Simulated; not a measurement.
# BO2 (element-swapped structure): how the settings move a single-point run, part 2 of 2

Aim: see which settings change the result for BO2 (element-swapped structure), by how much, and at what cost.

Reference level DFT PBEsol, plane waves, PAW, scalar-relativistic, no spin polarisation. Earlier steps stand in the parts before.

## Step 5: Changing settings: pseudopotentials.kind nc, xc pbe

input.yaml reads:

```yaml
crystal:
  lattice:
    - [4.262797, 0.0, 0.0]
    - [0.0, 4.262797, 0.0]
    - [0.0, 0.0, 2.474327]
  atoms:
    - { symbol: O, position: [0.3018, 0.3018, 0.0] }
    - { symbol: O, position: [0.1982, 0.8018, 0.5] }
    - { symbol: O, position: [0.6982, 0.6982, 0.0] }
    - { symbol: O, position: [0.8018, 0.1982, 0.5] }
    - { symbol: B, position: [0.0, 0.0, 0.0] }
    - { symbol: B, position: [0.5, 0.5, 0.5] }
  symmetry: { tolerance: 0.0003 }
kpoints:
  mp_grid: { grid: [4, 4, 7], shift: [0, 0, 0] }
magnetization:
  spin_polarized: false
scf:
  occupations: { method: gaussian, width: 0.0207 }
hamiltonian:
  pseudopotentials: { kind: nc }
  xc: pbe
basis:
  ecutwfc: 420
output:
  forces: true
  stress: true
  eigenvalues: true
```

Command:

```console
> dft run input.yaml --threads 1 --pin off --max-ram 2560MiB --backend cpu --events-out ev --progress --plain --runs-dir out
```

What it wrote:

```text
Warning: basis.ecutwfc = 420 eV is below the records' recommended 1240 eV, and the density's cutoff is lower with it unless basis.ecutrho_ratio is high enough to keep the records' density cutoff: compare with a run at a higher cutoff
Warning: RAYON_NUM_THREADS=1 ignored (pool sized by the plan → 1); use --threads N
Engine: dft, aarch64-unknown-linux-gnu
Pseudopotentials: kind: nc
Pseudopotential: O, nc, valence charge 6, recommended cutoff 1240 eV (normal), O.nc.paw
Pseudopotential: B, nc, valence charge 3, recommended cutoff 1116 eV (normal), B.nc.paw
Functional definition: PBE
  parameter kappa = 0.804
  parameter beta = 0.06672455060314922
  exchange = pbe_x(kappa = kappa, mu = beta*pi^2/3)
  correlation = pbe_c(beta = beta)
Crystal: 6 atoms, lattice volume = 44.962 Å³
Basis set: ecut = 420 eV, 849 PW (Γ), exchange–correlation on 60×60×36 points (8 copies of the dense FFT grid, shifted against one another)
Bands: 21, of which v1, the nominal top of the filled ones, is band 15 counted from 1 (14 counted from 0)
Symmetry: 16 space group operations
Space group: P42/mnm (ITA 136), of the structure as read, at distance tolerance 1.1e-3 Å
k-points: 24 of 112
Non-local potential: O, projectors of the file, l = 0: 2, l = 1: 2, l = 2: 1
Non-local potential: B, projectors of the file, l = 0: 2, l = 1: 2
Initial density: superposition of atomic densities (chi_scale 0.1, normalization cell, long waves kept (reshape's long-wave potential 0.01 eV rms))
Initial wavefunctions: pseudopotential atomic-orbital guess
Functional: x = pbe(κ = 0.804, μ = 0.2195149727645171), c = pbe(β = 0.06672455060314922)
SCF iter   1: F=—  HF=-1961.663983 eV  |F-HF|=—  |Δ(HF+E_count)|=         —  Δρ=2.53e-1  dr2=9.18e0  ethr=3.10e-3  ⟨swp⟩=6.2  Hψ=2786  notcnv=0
preconditioner: auto → none  [insulator: Δε(μ)=0.097 eV  Ē_g=15.370 eV  σ=0.021 eV  W_gap=0.63  n_scr=10 (ndim 8)  ℏωp=30.3 eV  f_vac=0.000  D(μ)=3.74/eV (n_scr^D=38)  ε∞_Penn≈4.9]
SCF iter   2: F=—  HF=-1959.234953 eV  |F-HF|=—  |Δ(HF+E_count)|=    2.43e0  Δρ=9.72e-2  dr2=1.20e0  ethr=3.10e-3  ⟨swp⟩=3.2  Hψ=1264  notcnv=0  defer=44
SCF iter   3: F=—  HF=-1959.091006 eV  |F-HF|=—  |Δ(HF+E_count)|=   1.44e-1  Δρ=5.14e-2  dr2=1.80e-1  ethr=3.10e-3  ⟨swp⟩=2.2  Hψ=800  notcnv=0  defer=23
automatic band count: iteration 3 solves 20 bands in place of 21: the levels show a gap, and the empty bands left out lie too high to hold charge; the band table lists the bands solved (type scf.n_extra_bands for more)
SCF iter   4: F=—  HF=-1959.112556 eV  |F-HF|=—  |Δ(HF+E_count)|=   2.15e-2  Δρ=1.01e-2  dr2=6.44e-3  ethr=6.00e-4  ⟨swp⟩=2.5  Hψ=867  notcnv=0  defer=23
SCF iter   5: F=—  HF=-1959.114457 eV  |F-HF|=—  |Δ(HF+E_count)|=   1.90e-3  Δρ=1.11e-3  dr2=7.16e-5  ethr=2.15e-5  ⟨swp⟩=2.9  Hψ=850  notcnv=0  defer=23
SCF iter   6: F=—  HF=-1959.087414 eV  |F-HF|=—  |Δ(HF+E_count)|=   2.70e-2  Δρ=1.48e-4  dr2=4.75e-6  ethr=2.39e-7  ⟨swp⟩=2.5  Hψ=798  notcnv=0  defer=23
SCF iter   7: F=-1959.087413 eV  HF=-1959.087413 eV  |F-HF|=4.29e-8  |Δ(HF+E_count)|=   3.38e-7  Δρ=1.93e-5  dr2=3.57e-8  ethr=3.33e-10  ⟨swp⟩=8.1  Hψ=2953  notcnv=0
SCF 1 converged in 7 iterations: F = -1959.087413 eV  dr2 = 3.57e-8
SCF converged after 7 iterations
Free energy (F): -1959.087413 eV
Harris-Foulkes:  -1959.087413 eV  (|F-HF|=4.29e-8)
Internal energy: -1959.086449 eV  (E = F + TS)
E sigma→0 (E₀):  -1959.086931 eV
Entropy (-TS):   -0.000965 eV (-0.161 meV/atom)
Fermi energy:    7.422524 eV
--- Per-component energies (eV) ---
  E_band       = -31.970786
  E_kinetic    = 1150.223726
  E_local      = -1142.541109  (includes V_loc(G=0)·N_el)
  E_nonlocal   = -144.027458
  E_hartree    = 335.173018
  E_xc         = -551.137691
  E_vxc        = -565.970923  (∫ρ·V_xc dr)
  E_ewald      = -1606.776934
  E_smearing   = -0.000965  (= −TS)
  E_closure    = 0.000000  (closes the sum)
  Σ components = -1959.087413   (vs F -1959.087413, Δ=0.00e0)
--- Forces (eV/Å), atoms counted from 1 ---
  atom   1  O      0.96455307     0.96455307     0.00000000
  atom   2  O     -0.96455307     0.96455307     0.00000000
  atom   3  O     -0.96455307    -0.96455307     0.00000000
  atom   4  O      0.96455307    -0.96455307     0.00000000
  atom   5  B      0.00000000     0.00000000     0.00000000
  atom   6  B      0.00000000    -0.00000000     0.00000000
  max |Σ_I F_I| component: 4.44e-16 eV/Å
--- Stress (GPa, compression-positive) ---
       -8.575043       0.000000       0.000000
        0.000000      -8.575043       0.000000
        0.000000       0.000000       8.358218
  P = ⅓ Tr σ = -2.9306 GPa (-29.306 kbar)
--- Band table (eV; the first three rows and the last of 24) ---
  k-point 0: bands = ["-16.0858", "-13.5060", "-13.5060", "-12.7700", "-2.8219", "1.4056", "1.4056", "2.0943", "4.1835", "4.8671", "7.1451", "7.5140", "7.5140", "7.8929", "7.8929", "9.0592", "11.5412", "14.8402", "14.8402", "17.1310"]
  k-point 1: bands = ["-15.8297", "-13.3389", "-13.3389", "-12.7376", "-2.6332", "1.6539", "1.6539", "2.3726", "3.2038", "4.0933", "5.3307", "5.5379", "5.5379", "7.8135", "7.8135", "8.4664", "12.6753", "15.9424", "15.9424", "16.6679"]
  k-point 2: bands = ["-15.0891", "-12.8862", "-12.8862", "-12.7802", "-2.1676", "1.6864", "1.9631", "2.4110", "2.4110", "3.1864", "3.1864", "3.3124", "3.9843", "7.4175", "7.4175", "7.6282", "13.8510", "17.1350", "17.1942", "17.1942"]
  k-point 23: bands = ["-13.4877", "-13.4877", "-12.6279", "-12.6279", "-2.0417", "-2.0417", "0.2915", "0.2915", "3.8733", "3.8733", "4.0757", "4.0757", "6.6342", "6.6342", "6.8906", "6.8906", "13.1782", "13.1782", "17.2927", "17.2927"]
```

Wall time 1.2 s (1 thread of an Arm CPU, shared host); peak memory 0.23 GiB.

A change of potentials and functional puts the total energy on another scale; the pressure goes from -38.4 to -2.9 GPa and the largest force goes from 2.08 to 1.36 eV/Å. The cutoff is far under what these potentials recommend, so these values carry a basis error that can be large.

## Step 6: Changing settings: ecutwfc 33.1 Ry

input.yaml reads:

```yaml
crystal:
  lattice:
    - [4.262797, 0.0, 0.0]
    - [0.0, 4.262797, 0.0]
    - [0.0, 0.0, 2.474327]
  atoms:
    - { symbol: O, position: [0.3018, 0.3018, 0.0] }
    - { symbol: O, position: [0.1982, 0.8018, 0.5] }
    - { symbol: O, position: [0.6982, 0.6982, 0.0] }
    - { symbol: O, position: [0.8018, 0.1982, 0.5] }
    - { symbol: B, position: [0.0, 0.0, 0.0] }
    - { symbol: B, position: [0.5, 0.5, 0.5] }
  symmetry: { tolerance: 0.0003 }
kpoints:
  mp_grid: { grid: [4, 4, 7], shift: [0, 0, 0] }
magnetization:
  spin_polarized: false
scf:
  occupations: { method: gaussian, width: 0.0207 }
hamiltonian:
  pseudopotentials: { kind: paw }
  xc: pbesol
basis:
  ecutwfc: "33.1 Ry"
output:
  forces: true
  stress: true
  eigenvalues: true
  write_density: true
  write_potential: true
  elf: true
  volumetric_format: npy
```

Command:

```console
> dft run input.yaml --threads 1 --pin off --max-ram 2560MiB --backend cpu --events-out ev --progress --plain --runs-dir out
```

What it wrote:

```text
Warning: RAYON_NUM_THREADS=1 ignored (pool sized by the plan → 1); use --threads N
Engine: dft, aarch64-unknown-linux-gnu
Pseudopotentials: kind: paw
Pseudopotential: O, paw, valence charge 6, recommended cutoff 420 eV (normal), O.paw
Pseudopotential: B, paw, valence charge 3, recommended cutoff 420 eV (normal), B.paw
Functional definition: PBEsol
  exchange = pbesol_x
  correlation = pbesol_c
Crystal: 6 atoms, lattice volume = 44.962 Å³
Basis set: ecut = 450.3484423711014 eV, 993 PW (Γ), exchange–correlation on 60×60×36 points (8 copies of the dense FFT grid, shifted against one another)
Bands: 21, of which v1, the nominal top of the filled ones, is band 15 counted from 1 (14 counted from 0)
Symmetry: 16 space group operations
Space group: P42/mnm (ITA 136), of the structure as read, at distance tolerance 1.1e-3 Å
k-points: 24 of 112
Non-local potential: O, projectors of the file, l = 0: 2, l = 1: 2, l = 2: 1
Non-local potential: B, projectors of the file, l = 0: 2, l = 1: 2, l = 2: 1
PAW form: soft (Blöchl's): semilocal exchange-correlation on the pseudo side does not see the compensation charge
PAW frozen core: O, regenerated for the run's functional, and the local potential with it (the file was generated under x = pbe(κ = 0.804, μ = 0.2195149727645171), c = pbe(β = 0.06672455060314922))
PAW frozen core: B, regenerated for the run's functional, and the local potential with it (the file was generated under x = pbe(κ = 0.804, μ = 0.2195149727645171), c = pbe(β = 0.06672455060314922))
PAW one-centre angular grid: O, 110 points (default); XC on 64 Gauss nodes
PAW one-centre angular grid: B, 110 points (default); XC on 64 Gauss nodes
Initial density: superposition of atomic densities (neutral atoms: chi_scale 0, normalization atom), corrected by the library's trained network
Initial wavefunctions: pseudopotential atomic-orbital guess
Functional: x = pbesol(κ = 0.804, μ = 0.12345679012345678), c = pbesol(β = 0.046)
SCF iter   1: F=—  HF=-2542.879298 eV  |F-HF|=—  |Δ(HF+E_count)|=         —  Δρ=1.25e-2  dr2=3.67e-2  ethr=1.77e-3  ⟨swp⟩=6.2  Hψ=2337  notcnv=0  defer=1
preconditioner: auto → none  [insulator: Δε(μ)=0.147 eV  Ē_g=14.976 eV  σ=0.021 eV  W_gap=0.51  n_scr=10 (ndim 8)  ℏωp=30.3 eV  f_vac=0.000  D(μ)=11.68/eV (n_scr^D=248)  ε∞_Penn≈5.1]
SCF iter   2: F=—  HF=-2542.868546 eV  |F-HF|=—  |Δ(HF+E_count)|=   1.08e-2  Δρ=3.69e-3  dr2=1.88e-3  ethr=1.22e-4  ⟨swp⟩=3.0  Hψ=1142  notcnv=0  defer=44
SCF iter   3: F=—  HF=-2542.868318 eV  |F-HF|=—  |Δ(HF+E_count)|=   2.27e-4  Δρ=1.13e-3  dr2=1.91e-4  ethr=6.25e-6  ⟨swp⟩=2.0  Hψ=756  notcnv=0  defer=44
SCF iter   4: F=—  HF=-2542.868328 eV  |F-HF|=—  |Δ(HF+E_count)|=   9.40e-6  Δρ=3.70e-4  dr2=1.51e-5  ethr=6.36e-7  ⟨swp⟩=2.0  Hψ=780  notcnv=0  defer=44
SCF iter   5: F=—  HF=-2542.868103 eV  |F-HF|=—  |Δ(HF+E_count)|=   2.24e-4  Δρ=5.30e-5  dr2=2.37e-7  ethr=5.03e-8  ⟨swp⟩=2.0  Hψ=805  notcnv=0  defer=44
SCF iter   6: F=-2542.868104 eV  HF=-2542.868104 eV  |F-HF|=3.71e-10  |Δ(HF+E_count)|=   3.35e-7  Δρ=1.92e-6  dr2=7.42e-10  ethr=3.33e-10  ⟨swp⟩=11.0  Hψ=3203  notcnv=0
SCF 1 converged in 6 iterations: F = -2542.868104 eV  dr2 = 7.42e-10
SCF converged after 6 iterations
Free energy (F): -2542.868104 eV
Harris-Foulkes:  -2542.868104 eV  (|F-HF|=3.71e-10)
Internal energy: -2542.865433 eV  (E = F + TS)
E sigma→0 (E₀):  -2542.866769 eV
Entropy (-TS):   -0.002670 eV (-0.445 meV/atom)
Fermi energy:    5.971171 eV
--- Per-component energies (eV) ---
  E_band       = -34.958172
  E_kinetic    = 770.197079
  E_local      = -1198.035057  (includes V_loc(G=0)·N_el)
  E_nonlocal   = 213.400835
  E_hartree    = 381.020187
  E_xc         = -346.619849
  E_vxc        = -439.011180  (∫ρ·V_xc dr)
  E_paw        = -756.230110  (= ΣΔE_a)
  E_vpaw       = -143.557467  (= ΣTr[D̂ρ^β])
  E_aug_tail   = 0.007842  (compensation charges beyond the density's cutoff)
  E_ewald      = -1606.776934
  E_core_change = 0.170574  (= ΣΔE_core)
  E_smearing   = -0.002670  (= −TS)
  E_closure    = -0.000000  (closes the sum)
  Σ components = -2542.868104   (vs F -2542.868104, Δ=0.00e0)
--- Forces (eV/Å), atoms counted from 1 ---
  atom   1  O      1.46988536     1.46988536     0.00000000
  atom   2  O     -1.46988536     1.46988536     0.00000000
  atom   3  O     -1.46988536    -1.46988536     0.00000000
  atom   4  O      1.46988536    -1.46988536     0.00000000
  atom   5  B      0.00000000     0.00000000     0.00000000
  atom   6  B      0.00000000    -0.00000000     0.00000000
  max |Σ_I F_I| component: 6.66e-16 eV/Å
--- Stress (GPa, compression-positive) ---
      -44.027275       0.000000       0.000000
        0.000000     -44.027275       0.000000
        0.000000       0.000000     -27.162655
  P = ⅓ Tr σ = -38.4057 GPa (-384.057 kbar)
--- Band table (eV; the first three rows and the last of 24) ---
  k-point 0: bands = ["-14.5607", "-11.4985", "-11.4985", "-10.7212", "-3.0512", "0.5933", "0.5933", "1.3470", "3.2018", "3.7154", "5.5209", "5.8802", "5.8802", "6.3662", "6.3662", "7.1209", "11.8118", "14.5867", "14.5867", "15.8044", "16.4157"]
  k-point 1: bands = ["-14.2673", "-11.2785", "-11.2785", "-10.6617", "-2.8940", "0.8943", "0.8943", "1.6628", "2.3348", "3.1469", "4.5515", "4.5515", "4.6019", "6.3630", "6.3630", "6.9460", "12.4451", "15.2985", "15.2985", "15.7301", "16.8088"]
  k-point 2: bands = ["-13.4390", "-10.7234", "-10.7234", "-10.6690", "-2.5567", "1.1176", "1.2446", "1.6117", "1.6117", "2.4300", "2.4300", "2.5582", "3.4003", "5.9492", "5.9492", "6.3450", "13.0918", "16.0242", "16.0242", "16.0594", "16.3271"]
  k-point 23: bands = ["-11.4957", "-11.4957", "-10.3909", "-10.3909", "-2.4661", "-2.4661", "-0.2655", "-0.2655", "3.1216", "3.1216", "3.2696", "3.2696", "5.5992", "5.5992", "5.6610", "5.6610", "12.7114", "12.7114", "16.0791", "16.0791", "17.4488"]
```

It took 2.1 s on 1 thread of an Arm CPU, shared host; peak memory 0.29 GiB.

Changing the cutoff moves the energy by -3.7 meV/atom. More plane waves (450.349 against 420 eV) lower the energy, so the reference carries about that much basis error.

## Step 7: Side by side

The summary covers parts 1 to 2.

```csv
run,ending,energy change,pressure (GPa),gap (eV),force (eV/Å),cycles,time
reference,converged,0,-38.4,0.00,2.08,6,1.6 s
1: ecutwfc 550 eV,converged,-4.8 meV/atom,-38.4,0.00,2.08,6,1.7 s
2: preconditioner local_kerker,converged,0.0 meV/atom,-38.4,0.00,2.08,6,1.2 s
"3: pseudopotentials.kind nc, xc pbe",converged,not comparable,-2.9,0.00,1.36,7,1.2 s
4: ecutwfc 33.1 Ry,converged,-3.7 meV/atom,-38.4,0.00,2.08,6,2.1 s
```

Times don't compare one to one where runs were asked for different outputs or read a saved state (see the inputs); cycles may leave out searches for a lower state.

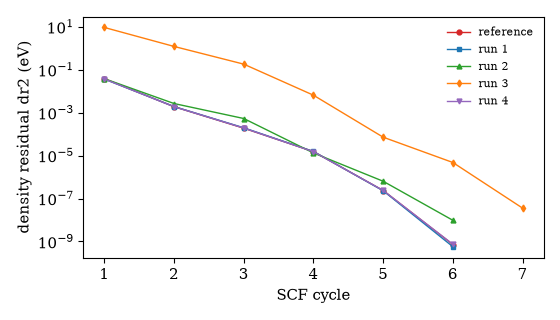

Residual by cycle in the longest SCF loop of each run; runs are numbered as in the table.

**Reading.** Of the converged runs whose energies compare with the reference's, «ecutwfc 550 eV» moves the energy most (-4.8 meV/atom) and «preconditioner local_kerker» least (0.0 meV/atom). Run 3 ran under the cutoff that the potentials recommend, as the log warns, so basis error is mixed into its values, and swamps them where the cutoff is far short. The structure is not at rest: the sound run finds -38 GPa, so these are no properties of the relaxed crystal. 

The reference has limits of its own: its mesh is coarse for a cell with so small a gap or none; the structure is made up and not relaxed.
